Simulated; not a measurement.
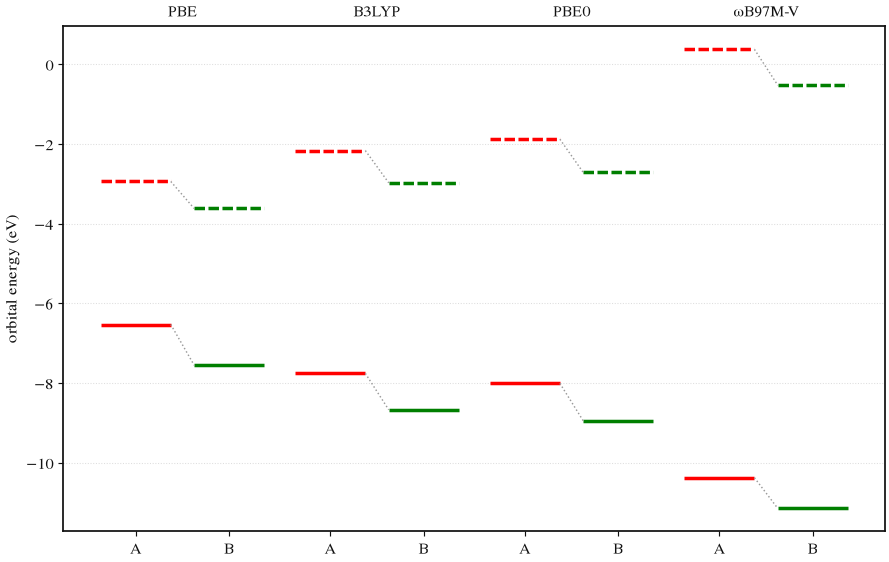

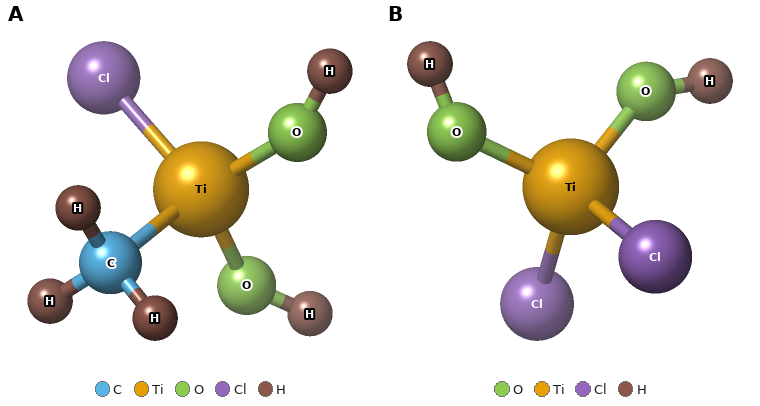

One change: A, CH₅ClO₂Ti (SMILES [CH3][Ti]([OH])([OH])[Cl]), becomes B, TiH₂O₂Cl₂ (SMILES [OH][Ti]([OH])([Cl])[Cl]). CH₃ on Ti is replaced by Cl. HOMO (solid) and LUMO (dashed) computed in def2-TZVPP at PBE0-D4/def2-TZVP geometries, both minima by their frequencies, gas phase. Empty levels above zero depend strongly on the basis.

**What does the change do to HOMO and LUMO?**

PBE: the HOMO falls by 1.02 eV, the LUMO falls by 0.68 eV, and the separation goes from 3.59 to 3.93 eV. B3LYP: the HOMO falls by 0.91 eV, the LUMO falls by 0.81 eV, and the separation goes from 5.59 to 5.70 eV. PBE0: the HOMO falls by 0.94 eV, the LUMO falls by 0.83 eV, and the separation goes from 6.13 to 6.24 eV. ωB97M-V: the HOMO falls by 0.77 eV, the LUMO falls by 0.90 eV, and the separation goes from 10.75 to 10.62 eV.

**Do the functionals agree on the effect?**

They agree on the direction for both levels; the HOMO shift lies between −1.02 and −0.77 eV and the LUMO shift between −0.90 and −0.68 eV, while the separations themselves differ by up to 7.2 eV between functionals.
